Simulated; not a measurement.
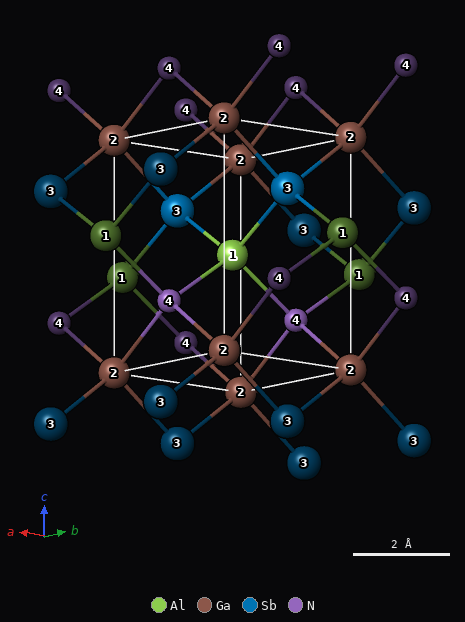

**Figure 1.** The starting structure (ball-and-stick view of the cell of the calculation, seen at an oblique angle; neighbours outside the cell are drawn fainter; atoms are numbered from 1 in the order of the input). An atom can appear more than once, as a periodic image. Near neighbours in the periodic cell (some may lie outside the picture): Al has 2 N at 2.12 Å and 2 Sb at 2.12 Å; Ga has 2 N at 2.19 Å and 2 Sb at 2.19 Å; Sb has 2 Al at 2.12 Å and 2 Ga at 2.19 Å; N has 2 Al at 2.12 Å and 2 Ga at 2.19 Å.

Geometry relaxation, with input and output: AlGaSbN (part 1 of 3)

- system: AlGaSbN (Pmm2, 4 atoms in the cell)
- method: DFT PBEsol, scalar-relativistic, plane waves, PAW, no spin polarisation

Figures and captions count atoms from 1; the log counts them from 0 in places.

### The program's output
```
Engine: dft, x86_64-unknown-linux-gnu
Pseudopotentials: kind: paw
Pseudopotential: Al, paw, valence charge 3, recommended cutoff 420 eV (normal), Al.paw
Pseudopotential: Ga, paw, valence charge 13, recommended cutoff 420 eV (normal), Ga.paw
Pseudopotential: Sb, paw, valence charge 15, recommended cutoff 420 eV (normal), Sb.paw
Pseudopotential: N, paw, valence charge 5, recommended cutoff 420 eV (normal), N.paw
Functional definition: PBEsol
  exchange = pbesol_x
  correlation = pbesol_c
Crystal: 4 atoms, lattice volume = 61.328 Å³
Basis set: ecut = 420 eV, 1213 PW (Γ), exchange–correlation on 48×48×72 points (8 copies of the dense FFT grid, shifted against one another)
Bands: 22, of which v1, the nominal top of the filled ones, is band 18 counted from 1 (17 counted from 0)
Symmetry: 4 space group operations
Space group: Pmm2 (ITA 25), of the structure as read, at distance tolerance 3.9e-5 Å
k-points: 48 of 144 (time reversal used)
Non-local potential: Al, projectors of the file, l = 0: 2, l = 1: 2, l = 2: 1
Non-local potential: Ga, projectors of the file, l = 0: 2, l = 1: 2, l = 2: 3, l = 3: 1
Non-local potential: Sb, projectors of the file, l = 0: 2, l = 1: 2, l = 2: 2, l = 3: 2
Non-local potential: N, projectors of the file, l = 0: 2, l = 1: 2, l = 2: 1
PAW form: soft (Blöchl's): semilocal exchange-correlation on the pseudo side does not see the compensation charge
PAW frozen core: Al, regenerated for the run's functional, and the local potential with it (the file was generated under x = pbe(κ = 0.804, μ = 0.2195149727645171), c = pbe(β = 0.06672455060314922))
PAW frozen core: Ga, regenerated for the run's functional, and the local potential with it (the file was generated under x = pbe(κ = 0.804, μ = 0.2195149727645171), c = pbe(β = 0.06672455060314922))
PAW frozen core: Sb, regenerated for the run's functional, and the local potential with it (the file was generated under x = pbe(κ = 0.804, μ = 0.2195149727645171), c = pbe(β = 0.06672455060314922))
PAW frozen core: N, regenerated for the run's functional, and the local potential with it (the file was generated under x = pbe(κ = 0.804, μ = 0.2195149727645171), c = pbe(β = 0.06672455060314922))
PAW one-centre angular grid: Al, 110 points (default); XC on 64 Gauss nodes
PAW one-centre angular grid: Ga, 590 points (default); XC on 64 Gauss nodes
PAW one-centre angular grid: Sb, 590 points (default); XC on 64 Gauss nodes
PAW one-centre angular grid: N, 110 points (default); XC on 64 Gauss nodes
Initial density: superposition of atomic densities (neutral atoms: chi_scale 0, normalization atom), corrected by the library's trained network
Initial wavefunctions: pseudopotential atomic-orbital guess
Functional: x = pbesol(κ = 0.804, μ = 0.12345679012345678), c = pbesol(β = 0.046)
SCF iter   1: F=—  HF=-11049.192825 eV  |F-HF|=—  |Δ(HF+E_count)|=         —  Δρ=1.08e-2  dr2=8.65e-2  ethr=1.77e-3  ⟨swp⟩=6.4  Hψ=5311  notcnv=0
preconditioner: auto → none  [insulator: Δε(μ)=0.419 eV  Ē_g=13.609 eV  σ=0.100 eV  W_gap=0.67  n_scr=14 (ndim 8)  ℏωp=24.2 eV  f_vac=0.000  D(μ)=0.28/eV (n_scr^D=0)  ε∞_Penn≈4.2]
SCF iter   2: F=—  HF=-11049.174765 eV  |F-HF|=—  |Δ(HF+E_count)|=   1.81e-2  Δρ=2.15e-3  dr2=3.41e-3  ethr=2.40e-4  ⟨swp⟩=2.0  Hψ=1677  notcnv=0
SCF iter   3: F=—  HF=-11049.174150 eV  |F-HF|=—  |Δ(HF+E_count)|=   6.15e-4  Δρ=4.83e-4  dr2=7.09e-5  ethr=9.48e-6  ⟨swp⟩=2.2  Hψ=1537  notcnv=0
SCF iter   4: F=—  HF=-11049.174140 eV  |F-HF|=—  |Δ(HF+E_count)|=   9.69e-6  Δρ=1.53e-4  dr2=8.18e-6  ethr=1.97e-7  ⟨swp⟩=2.0  Hψ=1693  notcnv=0
SCF iter   5: F=—  HF=-11049.174141 eV  |F-HF|=—  |Δ(HF+E_count)|=   1.05e-6  Δρ=4.68e-5  dr2=8.26e-7  ethr=2.27e-8  ⟨swp⟩=2.0  Hψ=1681  notcnv=0
SCF iter   6: F=-11049.174141 eV  HF=-11049.174141 eV  |F-HF|=3.34e-8  |Δ(HF+E_count)|=   1.10e-7  Δρ=1.22e-5  dr2=6.92e-8  ethr=2.78e-10  ⟨swp⟩=7.0  Hψ=5534  notcnv=0
SCF 1 converged in 6 iterations: F = -11049.174141 eV  dr2 = 6.92e-8
  greatest PAW one-centre occupation: 0.998 electrons in one spin orbital (limit 2), on the Sb atom at site 2 (counted from 0), in its partial waves of l = 2
relax step   1: F+E_penalty+E_count = -11049.17414112 eV  Δ(F+E_penalty+E_count) = +0.000e0 eV  max|allowed force component| = 1.169e1 eV/Å  Δτ_max = 0.0000 Å  P = +48.176 GPa  Ω = 61.328 Å³  (6 SCF iters, dr2 threshold 1.00e-7 eV, accepted)
Crystal: 4 atoms, lattice volume = 65.763 Å³
Basis set: ecut = 420 eV, 1269 PW (Γ), exchange–correlation on 48×48×72 points (8 copies of the dense FFT grid, shifted against one another)
Initial density: handed on by an earlier stage of this run
Initial wavefunctions: those handed on with the density
iter 1 solved again at ethr=4.67e-4 eV; its pass at ethr=3.10e-3 eV (dr2=1.68e-1 eV) is discarded
SCF iter   1: F=—  HF=-11052.974359 eV  |F-HF|=—  |Δ(HF+E_count)|=         —  Δρ=2.00e-2  dr2=1.68e-1  ethr=4.67e-4  ⟨swp⟩=1.0  Hψ=6265  notcnv=0
preconditioner: auto → Kerker (q_TF=auto, 2.468 Å⁻¹)  [metal: Δε(μ)=0.087 eV  Ē_g=13.416 eV  σ=0.100 eV  W_gap=0.46  n_scr=18 (ndim 8)  ℏωp=23.3 eV  f_vac=0.002  D(μ)=0.78/eV (n_scr^D=2)]
SCF iter   2: F=—  HF=-11052.945842 eV  |F-HF|=—  |Δ(HF+E_count)|=   2.85e-2  Δρ=9.78e-3  dr2=3.99e-2  ethr=4.66e-4  ⟨swp⟩=2.6  Hψ=1682  notcnv=0
preconditioner: auto → Resta (q_TF=auto, 2.468 Å⁻¹)  ε∞=4.1  [insulator: Δε(μ)=0.145 eV  Ē_g=13.307 eV  σ=0.100 eV  W_gap=0.53  n_scr=18 (ndim 8)  ℏωp=23.3 eV  f_vac=0.001  D(μ)=0.83/eV (n_scr^D=2)  ε∞_Penn≈4.1]
SCF iter   3: F=—  HF=-11052.939435 eV  |F-HF|=—  |Δ(HF+E_count)|=   6.41e-3  Δρ=3.95e-3  dr2=9.96e-3  ethr=1.11e-4  ⟨swp⟩=2.0  Hψ=1833  notcnv=0
SCF iter   4: F=—  HF=-11052.937594 eV  |F-HF|=—  |Δ(HF+E_count)|=   1.84e-3  Δρ=8.34e-4  dr2=3.90e-4  ethr=2.77e-5  ⟨swp⟩=2.0  Hψ=1666  notcnv=0
SCF iter   5: F=—  HF=-11052.937617 eV  |F-HF|=—  |Δ(HF+E_count)|=   2.28e-5  Δρ=1.41e-4  dr2=1.89e-5  ethr=1.08e-6  ⟨swp⟩=2.9  Hψ=1738  notcnv=0
SCF iter   6: F=—  HF=-11052.937620 eV  |F-HF|=—  |Δ(HF+E_count)|=   3.31e-6  Δρ=5.02e-5  dr2=2.06e-6  ethr=5.26e-8  ⟨swp⟩=2.0  Hψ=1915  notcnv=0
SCF iter   7: F=—  HF=-11052.937621 eV  |F-HF|=—  |Δ(HF+E_count)|=   1.08e-6  Δρ=3.80e-5  dr2=8.78e-7  ethr=1.11e-9  ⟨swp⟩=7.2  Hψ=5712  notcnv=0
SCF iter   8: F=-11052.937621 eV  HF=-11052.937621 eV  |F-HF|=1.80e-7  |Δ(HF+E_count)|=   2.44e-7  Δρ=1.25e-5  dr2=1.22e-7  ethr=1.11e-9  ⟨swp⟩=6.1  Hψ=4993  notcnv=0
SCF 2 converged in 8 iterations: F = -11052.937621 eV  dr2 = 1.22e-7
  greatest PAW one-centre occupation: 0.997 electrons in one spin orbital (limit 2), on the Sb atom at site 2 (counted from 0), in its partial waves of l = 2
relax step   2: F+E_penalty+E_count = -11052.93762059 eV  Δ(F+E_penalty+E_count) = -3.763e0 eV  max|allowed force component| = 5.360e0 eV/Å  Δτ_max = 0.1950 Å  P = +20.405 GPa  Ω = 65.763 Å³  energy of the carried Pulay correction = -5.626e-3 eV  (8 SCF iters, dr2 threshold 4.00e-7 eV, accepted)
Crystal: 4 atoms, lattice volume = 68.850 Å³
Basis set: ecut = 420 eV, 1321 PW (Γ), exchange–correlation on 48×48×72 points (8 copies of the dense FFT grid, shifted against one another)
iter 1 solved again at ethr=1.21e-3 eV; its pass at ethr=3.10e-3 eV (dr2=4.35e-1 eV) is discarded
SCF iter   1: F=—  HF=-11054.391040 eV  |F-HF|=—  |Δ(HF+E_count)|=         —  Δρ=2.17e-2  dr2=4.32e-1  ethr=1.21e-3  ⟨swp⟩=1.0  Hψ=6734  notcnv=0
preconditioner: auto → Kerker (q_TF=auto, 2.449 Å⁻¹)  [metal: Δε(μ)=0.014 eV  Ē_g=13.031 eV  σ=0.100 eV  W_gap=0.08  n_scr=16 (ndim 8)  ℏωp=22.8 eV  f_vac=0.004  D(μ)=2.00/eV (n_scr^D=14)]
SCF iter   2: F=—  HF=-11054.330274 eV  |F-HF|=—  |Δ(HF+E_count)|=   6.08e-2  Δρ=9.68e-3  dr2=8.47e-2  ethr=1.20e-3  ⟨swp⟩=2.1  Hψ=1364  notcnv=0
SCF iter   3: F=—  HF=-11054.316926 eV  |F-HF|=—  |Δ(HF+E_count)|=   1.33e-2  Δρ=3.40e-3  dr2=1.17e-2  ethr=2.35e-4  ⟨swp⟩=2.0  Hψ=2121  notcnv=0
SCF iter   4: F=—  HF=-11054.315425 eV  |F-HF|=—  |Δ(HF+E_count)|=   1.50e-3  Δρ=9.94e-4  dr2=6.41e-4  ethr=3.26e-5  ⟨swp⟩=2.1  Hψ=1710  notcnv=0
SCF iter   5: F=—  HF=-11054.315300 eV  |F-HF|=—  |Δ(HF+E_count)|=   1.25e-4  Δρ=5.37e-4  dr2=2.03e-4  ethr=1.78e-6  ⟨swp⟩=2.1  Hψ=1628  notcnv=0
SCF iter   6: F=—  HF=-11054.315233 eV  |F-HF|=—  |Δ(HF+E_count)|=   6.69e-5  Δρ=1.91e-4  dr2=3.67e-5  ethr=5.64e-7  ⟨swp⟩=2.6  Hψ=1742  notcnv=0
SCF iter   7: F=—  HF=-11054.315240 eV  |F-HF|=—  |Δ(HF+E_count)|=   6.93e-6  Δρ=5.70e-5  dr2=4.36e-6  ethr=1.02e-7  ⟨swp⟩=2.6  Hψ=1616  notcnv=0
SCF iter   8: F=—  HF=-11054.315241 eV  |F-HF|=—  |Δ(HF+E_count)|=   7.80e-7  Δρ=1.63e-5  dr2=4.97e-7  ethr=1.21e-8  ⟨swp⟩=2.0  Hψ=1403  notcnv=0
SCF iter   9: F=-11054.315241 eV  HF=-11054.315241 eV  |F-HF|=1.38e-8  |Δ(HF+E_count)|=   1.03e-8  Δρ=5.72e-6  dr2=4.23e-8  ethr=1.11e-9  ⟨swp⟩=6.1  Hψ=4914  notcnv=0
SCF 3 converged in 9 iterations: F = -11054.315241 eV  dr2 = 4.23e-8
relax step   3: F+E_penalty+E_count = -11054.31524101 eV  Δ(F+E_penalty+E_count) = -1.378e0 eV  max|allowed force component| = 1.839e0 eV/Å  Δτ_max = 0.1753 Å  P = +6.752 GPa  Ω = 68.850 Å³  energy of the carried Pulay correction = -9.317e-3 eV  (9 SCF iters, dr2 threshold 4.00e-7 eV, accepted)
Crystal: 4 atoms, lattice volume = 68.828 Å³
Basis set: ecut = 420 eV, 1319 PW (Γ), exchange–correlation on 48×48×72 points (8 copies of the dense FFT grid, shifted against one another)
iter 1 solved again at ethr=1.47e-3 eV; its pass at ethr=3.10e-3 eV (dr2=5.28e-1 eV) is discarded
SCF iter   1: F=—  HF=-11054.795494 eV  |F-HF|=—  |Δ(HF+E_count)|=         —  Δρ=2.15e-2  dr2=5.28e-1  ethr=1.47e-3  ⟨swp⟩=1.0  Hψ=6439  notcnv=0
preconditioner: auto → Kerker (q_TF=auto, 2.449 Å⁻¹)  [metal: Δε(μ)=0.085 eV  Ē_g=12.965 eV  σ=0.100 eV  W_gap=0.45  n_scr=16 (ndim 8)  ℏωp=22.8 eV  f_vac=0.000  D(μ)=1.49/eV (n_scr^D=6)]
SCF iter   2: F=—  HF=-11054.718244 eV  |F-HF|=—  |Δ(HF+E_count)|=   7.73e-2  Δρ=8.82e-3  dr2=1.21e-1  ethr=1.47e-3  ⟨swp⟩=2.1  Hψ=1427  notcnv=0
preconditioner: auto → none  [insulator: Δε(μ)=0.116 eV  Ē_g=12.877 eV  σ=0.100 eV  W_gap=0.57  n_scr=16 (ndim 8)  ℏωp=22.8 eV  f_vac=0.000  D(μ)=1.49/eV (n_scr^D=6)  ε∞_Penn≈4.1]
SCF iter   3: F=—  HF=-11054.696314 eV  |F-HF|=—  |Δ(HF+E_count)|=   2.19e-2  Δρ=2.64e-3  dr2=1.66e-2  ethr=3.37e-4  ⟨swp⟩=2.9  Hψ=2291  notcnv=0  defer=2
SCF iter   4: F=—  HF=-11054.692090 eV  |F-HF|=—  |Δ(HF+E_count)|=   4.22e-3  Δρ=9.70e-4  dr2=4.84e-4  ethr=4.62e-5  ⟨swp⟩=2.3  Hψ=1502  notcnv=0  defer=2
SCF iter   5: F=—  HF=-11054.692299 eV  |F-HF|=—  |Δ(HF+E_count)|=   2.09e-4  Δρ=3.93e-4  dr2=2.05e-4  ethr=1.34e-6  ⟨swp⟩=2.0  Hψ=1896  notcnv=0  defer=2
SCF iter   6: F=—  HF=-11054.692224 eV  |F-HF|=—  |Δ(HF+E_count)|=   7.47e-5  Δρ=1.01e-4  dr2=6.38e-6  ethr=5.71e-7  ⟨swp⟩=2.1  Hψ=1711  notcnv=0  defer=2
SCF iter   7: F=—  HF=-11054.692227 eV  |F-HF|=—  |Δ(HF+E_count)|=   2.63e-6  Δρ=5.50e-5  dr2=2.91e-6  ethr=1.77e-8  ⟨swp⟩=2.0  Hψ=1698  notcnv=0  defer=2
SCF iter   8: F=-11054.692226 eV  HF=-11054.692226 eV  |F-HF|=1.01e-7  |Δ(HF+E_count)|=   9.31e-7  Δρ=1.37e-5  dr2=1.37e-7  ethr=1.11e-9  ⟨swp⟩=5.9  Hψ=6174  notcnv=0
SCF 4 converged in 8 iterations: F = -11054.692226 eV  dr2 = 1.37e-7
relax step   4: F+E_penalty+E_count = -11054.69222576 eV  Δ(F+E_penalty+E_count) = -3.770e-1 eV  max|allowed force component| = 3.982e-1 eV/Å  Δτ_max = 0.1301 Å  P = +4.542 GPa  Ω = 68.828 Å³  energy of the carried Pulay correction = -9.290e-3 eV  (8 SCF iters, dr2 threshold 4.00e-7 eV, accepted)
Crystal: 4 atoms, lattice volume = 72.287 Å³
Basis set: ecut = 420 eV, 1411 PW (Γ), exchange–correlation on 48×48×72 points (8 copies of the dense FFT grid, shifted against one another)
iter 1 solved again at ethr=5.15e-5 eV; its pass at ethr=3.10e-3 eV (dr2=1.85e-2 eV) is discarded
SCF iter   1: F=—  HF=-11054.778493 eV  |F-HF|=—  |Δ(HF+E_count)|=         —  Δρ=5.80e-3  dr2=1.85e-2  ethr=5.15e-5  ⟨swp⟩=2.0  Hψ=7282  notcnv=0
preconditioner: auto → Kerker (q_TF=auto, 2.429 Å⁻¹)  [metal: Δε(μ)=0.012 eV  Ē_g=12.600 eV  σ=0.100 eV  W_gap=0.07  n_scr=16 (ndim 8)  ℏωp=22.3 eV  f_vac=0.000  D(μ)=1.30/eV (n_scr^D=6)]
SCF iter   2: F=—  HF=-11054.776408 eV  |F-HF|=—  |Δ(HF+E_count)|=   2.09e-3  Δρ=3.41e-3  dr2=8.36e-3  ethr=5.15e-5  ⟨swp⟩=1.0  Hψ=1056  notcnv=0
SCF iter   3: F=—  HF=-11054.775054 eV  |F-HF|=—  |Δ(HF+E_count)|=   1.35e-3  Δρ=7.06e-4  dr2=2.85e-4  ethr=2.32e-5  ⟨swp⟩=2.1  Hψ=1647  notcnv=0
SCF iter   4: F=—  HF=-11054.775115 eV  |F-HF|=—  |Δ(HF+E_count)|=   6.09e-5  Δρ=3.26e-4  dr2=9.64e-5  ethr=7.92e-7  ⟨swp⟩=2.0  Hψ=1676  notcnv=0
SCF iter   5: F=—  HF=-11054.775092 eV  |F-HF|=—  |Δ(HF+E_count)|=   2.30e-5  Δρ=1.18e-4  dr2=1.29e-5  ethr=2.68e-7  ⟨swp⟩=2.0  Hψ=1676  notcnv=0
SCF iter   6: F=—  HF=-11054.775090 eV  |F-HF|=—  |Δ(HF+E_count)|=   2.09e-6  Δρ=5.55e-5  dr2=2.57e-6  ethr=3.58e-8  ⟨swp⟩=2.0  Hψ=1657  notcnv=0
SCF iter   7: F=—  HF=-11054.775090 eV  |F-HF|=—  |Δ(HF+E_count)|=   7.72e-8  Δρ=3.48e-5  dr2=9.54e-7  ethr=7.14e-9  ⟨swp⟩=2.0  Hψ=1674  notcnv=0
SCF iter   8: F=-11054.775090 eV  HF=-11054.775090 eV  |F-HF|=2.13e-8  |Δ(HF+E_count)|=   2.36e-7  Δρ=6.40e-6  dr2=6.53e-8  ethr=1.11e-9  ⟨swp⟩=7.1  Hψ=5484  notcnv=0
SCF 5 converged in 8 iterations: F = -11054.775090 eV  dr2 = 6.53e-8
relax step   5: F+E_penalty+E_count = -11054.77509013 eV  Δ(F+E_penalty+E_count) = -8.286e-2 eV  max|allowed force component| = 4.584e-1 eV/Å  Δτ_max = 0.0366 Å  P = -0.707 GPa  Ω = 72.287 Å³  energy of the carried Pulay correction = -1.323e-2 eV  (8 SCF iters, dr2 threshold 4.00e-7 eV, accepted)
Crystal: 4 atoms, lattice volume = 72.234 Å³
Basis set: ecut = 420 eV, 1417 PW (Γ), exchange–correlation on 48×48×72 points (8 copies of the dense FFT grid, shifted against one another)
iter 1 solved again at ethr=1.41e-5 eV; its pass at ethr=3.10e-3 eV (dr2=5.08e-3 eV) is discarded
```

The PBEsol cell relaxation behind this (4 atoms in its input) needed 78 s of wall time on 2 threads of Intel Xeon Platinum 8259CL (Skylake/Cascade Lake), with a peak memory of 0.5 GiB. Launch command: `dft run input.yaml --threads 2 --pin off --max-ram 6144MiB --backend cpu --events-out ev --progress --plain --runs-dir out`. The host was shared with other jobs. The program was a development build.
